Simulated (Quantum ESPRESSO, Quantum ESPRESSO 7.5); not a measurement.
**Complex bands of CdF2 (fluorite type) under compression and tension**

Wanted: energy, gap and decay constants of CdF2 (fluorite type) over a range of lattice constants.

Program: Quantum ESPRESSO 7.5. Level of theory: plane-wave DFT, PBE, GBRV ultrasoft pseudopotentials. Results are calculated unless marked as measured.

**1. Set-up**

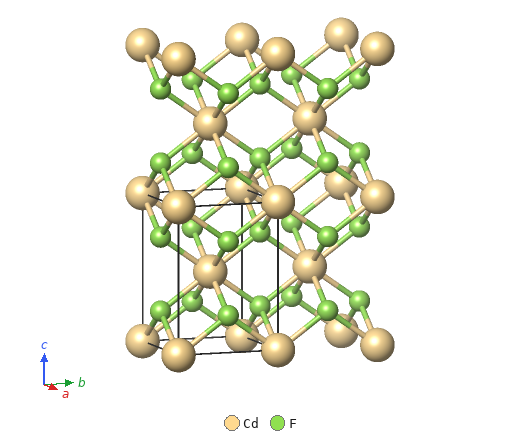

Start, viewed from the side, with the c axis up; cadmium orange, fluorine green. 1×2×2 cells are drawn. Some periodic images of atoms are drawn too.

**2. Self-consistent run, a = 5.152 Å**

pwcond needs a cell whose third axis lies along the current and stands perpendicular to the other two.

a0.scf.in

```
&control
  prefix = 'a0.scf'
  outdir = './out'
  pseudo_dir = './pseudo'
  calculation = 'scf'
  tprnfor = .true.
/
&system
  ibrav = 0
  nat = 6
  ntyp = 2
  ecutwfc = 40
  ecutrho = 200
  occupations = 'fixed'
  nbnd = 30
/
&electrons
  conv_thr = 1e-09
  mixing_beta = 0.6
  electron_maxstep = 120
/
ATOMIC_SPECIES
  Cd  112.4140  cd_pbe_v1.uspp.F.UPF
  F   18.9984  f_pbe_v1.4.uspp.F.UPF
CELL_PARAMETERS angstrom
  3.64301413667309 0.00000000000000 0.00000000000000
  0.00000000000000 3.64301413667309 0.00000000000000
  0.00000000000000 0.00000000000000 5.15200000000000
ATOMIC_POSITIONS crystal
  Cd  0.000000000000 0.000000000000 0.000000000000
  F   0.500000000000 0.000000000000 0.250000000000
  F   0.000000000000 0.500000000000 0.250000000000
  Cd  0.500000000000 0.500000000000 0.500000000000
  F   0.500000000000 0.000000000000 0.750000000000
  F   0.000000000000 0.500000000000 0.750000000000
K_POINTS automatic
  6 6 6 0 0 0
```

Run with:

```console
$ OMP_NUM_THREADS=1 mpirun -n 4 pw.x -nk 4 -in a0.scf.in > a0.scf.out
```

The program printed:

```text
Program PWSCF v.7.5 starts
[citation notice left out]

     Parallel version (MPI & OpenMP), running on       4 processor cores
     Number of MPI processes:                 4
     Threads/MPI process:                     1

     MPI processes distributed on     1 nodes
[...]
Current dimensions of program PWSCF are:
     Max number of different atomic species (ntypx) = 10
     Max number of k-points (npk) =  40000
     Max angular momentum in pseudopotentials (lmaxx) =  4
     Found identity + ( -0.5000 -0.5000 -0.5000) symmetry
     This is a supercell, fractional translations are disabled
     Message from routine setup:
     using ibrav=0 with symmetry is DISCOURAGED, use correct ibrav instead

     K-points division:     npool     =       4
     Subspace diagonalization in iterative solution of the eigenvalue problem:
     a serial algorithm will be used

     G-vector sticks info
     --------------------
     sticks:   dense  smooth     PW     G-vecs:    dense   smooth      PW
     Sum         749     593    185                21967    15703    2725

     Using Slab Decomposition

     bravais-lattice index     =            0
     lattice parameter (alat)  =       6.8843  a.u.
     unit-cell volume          =     461.4176 (a.u.)^3
     number of atoms/cell      =            6
     number of atomic types    =            2
     number of electrons       =        52.00
     number of Kohn-Sham states=           30
     kinetic-energy cutoff     =      40.0000  Ry
     charge density cutoff     =     200.0000  Ry
     scf convergence threshold =      1.0E-09
     mixing beta               =       0.6000
     number of iterations used =            8  plain     mixing
     Exchange-correlation=  SLA  PW   PBX  PBC
                           (   1   4   3   4   0   0   0)

     celldm(1)=   6.884299  celldm(2)=   0.000000  celldm(3)=   0.000000
     celldm(4)=   0.000000  celldm(5)=   0.000000  celldm(6)=   0.000000

     crystal axes: (cart. coord. in units of alat)
               a(1) = (   1.000000   0.000000   0.000000 )
               a(2) = (   0.000000   1.000000   0.000000 )
               a(3) = (   0.000000   0.000000   1.414214 )

     reciprocal axes: (cart. coord. in units 2 pi/alat)
               b(1) = (  1.000000  0.000000  0.000000 )
               b(2) = (  0.000000  1.000000  0.000000 )
               b(3) = (  0.000000  0.000000  0.707107 )

     PseudoPot. # 1 for Cd read from file:
     ./pseudo/cd_pbe_v1.uspp.F.UPF
     Pseudo is Ultrasoft + core correction, Zval = 12.0
     Generated by new atomic code, or converted to UPF format
     Using radial grid of  889 points,  6 beta functions with:
                l(1) =   0
                l(2) =   0
                l(3) =   1
                l(4) =   1
                l(5) =   2
                l(6) =   2
     Q(r) pseudized with  6 coefficients,  rinner =    1.000   1.000   1.000
                                                       1.000   1.000

     PseudoPot. # 2 for F  read from file:
     ./pseudo/f_pbe_v1.4.uspp.F.UPF
     Pseudo is Ultrasoft, Zval =  7.0
     Generated by new atomic code, or converted to UPF format
     Using radial grid of  799 points,  4 beta functions with:
                l(1) =   0
                l(2) =   0
                l(3) =   1
                l(4) =   1
     Q(r) pseudized with  8 coefficients,  rinner =    0.950   0.950   0.950

     atomic species   valence    mass     pseudopotential
     Cd               12.00   112.41400     Cd( 1.00)
     F                 7.00    18.99840     F ( 1.00)

     16 Sym. Ops., with inversion, found

   Cartesian axes

     site n.     atom                  positions (alat units)
         1        Cd     tau(   1) = (   0.0000000   0.0000000   0.0000000  )
         2        F      tau(   2) = (   0.5000000   0.0000000   0.3535534  )
         3        F      tau(   3) = (   0.0000000   0.5000000   0.3535534  )
         4        Cd     tau(   4) = (   0.5000000   0.5000000   0.7071068  )
         5        F      tau(   5) = (   0.5000000   0.0000000   1.0606602  )
         6        F      tau(   6) = (   0.0000000   0.5000000   1.0606602  )

     number of k points=    40
                       cart. coord. in units 2pi/alat
        k(    1) = (   0.0000000   0.0000000   0.0000000), wk =   0.0092593
        k(    2) = (   0.0000000   0.0000000   0.1178511), wk =   0.0185185
        k(    3) = (   0.0000000   0.0000000   0.2357023), wk =   0.0185185
        k(    4) = (   0.0000000   0.0000000  -0.3535534), wk =   0.0092593
        k(    5) = (   0.0000000   0.1666667   0.0000000), wk =   0.0370370
        k(    6) = (   0.0000000   0.1666667   0.1178511), wk =   0.0740741
        k(    7) = (   0.0000000   0.1666667   0.2357023), wk =   0.0740741
        k(    8) = (   0.0000000   0.1666667  -0.3535534), wk =   0.0370370
        k(    9) = (   0.0000000   0.3333333   0.0000000), wk =   0.0370370
        k(   10) = (   0.0000000   0.3333333   0.1178511), wk =   0.0740741
[...]
k(   40) = (  -0.5000000  -0.5000000  -0.3535534), wk =   0.0092593

     Dense  grid:    21967 G-vectors     FFT dimensions: (  32,  32,  45)

     Smooth grid:    15703 G-vectors     FFT dimensions: (  27,  27,  40)

     Estimated max dynamical RAM per process >      43.77 MB

     Estimated total dynamical RAM >     158.98 MB

     Check: negative core charge=   -0.000002

     Initial potential from superposition of free atoms

     starting charge      50.9999, renormalised to      52.0000

     negative rho (up, down):  4.333E-02 0.000E+00
     Starting wfcs are   34 randomized atomic wfcs

     total cpu time spent up to now is        0.9 secs

     per-process dynamical memory:    31.4 Mb

     Self-consistent Calculation

     iteration #  1     ecut=    40.00 Ry     beta= 0.60
     Davidson diagonalization with overlap
     ethr =  1.00E-02,  avg # of iterations =  2.8

     Threshold (ethr) on eigenvalues was too large:
     Diagonalizing with lowered threshold

     Davidson diagonalization with overlap
     ethr =  4.11E-04,  avg # of iterations =  1.2

     negative rho (up, down):  4.343E-02 0.000E+00

     total cpu time spent up to now is        1.7 secs

     total energy              =    -424.09235435 Ry
     estimated scf accuracy    <       0.21065590 Ry

     iteration #  2     ecut=    40.00 Ry     beta= 0.60
[...]
negative rho (up, down):  4.378E-02 0.000E+00

[...]
total energy              =    -424.14743046 Ry
     estimated scf accuracy    <       0.09288785 Ry

     iteration #  3     ecut=    40.00 Ry     beta= 0.60
[...]
negative rho (up, down):  4.386E-02 0.000E+00

[...]
total energy              =    -424.16475329 Ry
     estimated scf accuracy    <       0.00263606 Ry

     iteration #  4     ecut=    40.00 Ry     beta= 0.60
[...]
negative rho (up, down):  4.390E-02 0.000E+00

[...]
total energy              =    -424.16495224 Ry
     estimated scf accuracy    <       0.00012493 Ry

     iteration #  5     ecut=    40.00 Ry     beta= 0.60
[...]
negative rho (up, down):  4.397E-02 0.000E+00

[...]
total energy              =    -424.16503683 Ry
     estimated scf accuracy    <       0.00001060 Ry

     iteration #  6     ecut=    40.00 Ry     beta= 0.60
[...]
negative rho (up, down):  4.396E-02 0.000E+00

[...]
total energy              =    -424.16504093 Ry
     estimated scf accuracy    <       0.00000488 Ry

     iteration #  7     ecut=    40.00 Ry     beta= 0.60
[...]
negative rho (up, down):  4.396E-02 0.000E+00

[...]
total energy              =    -424.16504192 Ry
     estimated scf accuracy    <          4.4E-09 Ry

     iteration #  8     ecut=    40.00 Ry     beta= 0.60
[...]
negative rho (up, down):  4.396E-02 0.000E+00

[...]
total energy              =    -424.16504200 Ry
     estimated scf accuracy    <          3.2E-09 Ry

     iteration #  9     ecut=    40.00 Ry     beta= 0.60
[...]
negative rho (up, down):  4.397E-02 0.000E+00

[...]
End of self-consistent calculation

          k = 0.0000 0.0000 0.0000 (  1947 PWs)   bands (ev):

   -14.8895 -14.2327 -13.8730 -13.3586   0.6090   0.6090   0.6090   0.6504
     2.0478   2.0478   2.5021   2.5021   2.6744   2.9609   3.0136   3.0136
     3.6060   5.3980   5.3980   5.3980   5.9570   6.5348   6.5348   6.5348
     6.6950   6.6950  10.3429  15.9162  17.2000  19.0085

          k = 0.0000 0.0000 0.1179 (  1955 PWs)   bands (ev):

   -14.8487 -14.2804 -13.8409 -13.3956   0.6570   0.6570   0.7453   0.8045
     1.7883   1.7883   2.4337   2.5135   2.6627   2.7658   3.3491   3.3491
     3.6443   5.1106   5.3313   5.3313   6.0282   6.4876   6.4876   6.5136
     6.6601   6.6601  10.7198  15.2665  17.1686  19.6022

          k = 0.0000 0.0000 0.2357 (  1976 PWs)   bands (ev):

   -14.7353 -14.4077 -13.7515 -13.4948   0.8018   0.8018   1.1271   1.2197
     1.3860   1.3860   2.1958   2.2772   2.5447   2.6307   3.7738   3.9604
     3.9604   4.5289   5.0709   5.0709   6.1831   6.4336   6.4336   6.4483
     6.5711   6.5711  11.6263  14.0298  17.4214  18.7314

          k = 0.0000 0.0000-0.3536 (  1964 PWs)   bands (ev):

   -14.5750 -14.5750 -13.6256 -13.6256   1.0462   1.0462   1.0462   1.0462
     1.6777   1.6777   1.7529   1.7531   2.5876   2.5876   4.0468   4.0469
     4.5807   4.5807   4.5807   4.5807   6.3360   6.3360   6.4730   6.4730
     6.4730   6.4730  12.7733  12.7733  17.9546  17.9549

          k = 0.0000 0.1667 0.0000 (  1950 PWs)   bands (ev):

   -14.8090 -14.1861 -13.9252 -13.4318   0.6979   0.7078   0.8138   0.8736
     1.9589   2.1678   2.3581   2.3846   2.4181   2.4906   3.2423   3.4427
     3.9722   4.8352   5.2638   5.3289   5.8134   6.3747   6.4047   6.4240
     6.5234   6.6525  11.0712  15.9384  17.7882  18.7243

          k = 0.0000 0.1667 0.1179 (  1955 PWs)   bands (ev):

   -14.7703 -14.2313 -13.8941 -13.4671   0.7450   0.7450   0.9416   0.9981
     1.7050   1.8580   2.4432   2.4432   2.5417   2.5789   3.2179   3.5920
     4.0073   4.6299   5.2483   5.2483   5.8815   6.1507   6.3728   6.4936
     6.4936   6.6260  11.3974  15.4641  17.3894  18.9409

[...]
highest occupied, lowest unoccupied level (ev):     6.8039   10.3429

!    total energy              =    -424.16504200 Ry
     estimated scf accuracy    <          1.6E-10 Ry

     The total energy is the sum of the following terms:
     one-electron contribution =     -99.70203182 Ry
     hartree contribution      =      97.69720321 Ry
     xc contribution           =    -116.94227516 Ry
     ewald contribution        =    -305.21793823 Ry

     convergence has been achieved in   9 iterations

     negative rho (up, down):  4.397E-02 0.000E+00

     Forces acting on atoms (cartesian axes, Ry/au):

     atom    1 type  1   force =     0.00000000    0.00000000    0.00000000
     atom    2 type  2   force =     0.00000000    0.00000000   -0.00000052
     atom    3 type  2   force =     0.00000000    0.00000000   -0.00000052
     atom    4 type  1   force =     0.00000000    0.00000000    0.00000000
     atom    5 type  2   force =     0.00000000    0.00000000    0.00000052
     atom    6 type  2   force =     0.00000000    0.00000000    0.00000052

     Total force =     0.000001     Total SCF correction =     0.000003
     SCF correction compared to forces is large: reduce conv_thr to get better values

[...]
=------------------------------------------------------------------------------=
   JOB DONE.
=------------------------------------------------------------------------------=
```

Elapsed: 7.6 s, on 4 MPI ranks of Intel Xeon 6975P-C (Granite Rapids), shared host; peak memory 0.36 GiB; 29 s of CPU time.

This step gave:

* free energy: -5771.0594 eV
* valence top, on the run's zero: 6.804 eV
* conduction bottom, on the run's zero: 10.34 eV
* gap by band count: 3.539 eV

(Part 1 of 4 ends here.)

[Logs are printed without paths, hosts, clocks, repeated set-up lines and the standing remarks that a program may print on its own settings, such as how far it seeks lower states.]

[Hosts, paths, dates, database ids (printed as entryN), source tags and the programs' standing remarks are cut or masked in the printed files.]

[Maps of the electrostatic potential energy from the unnamed code leave out the sawtooth potential of an applied field or a dipole correction, so their vacuum need not be flat; planar profiles and work functions include it.]
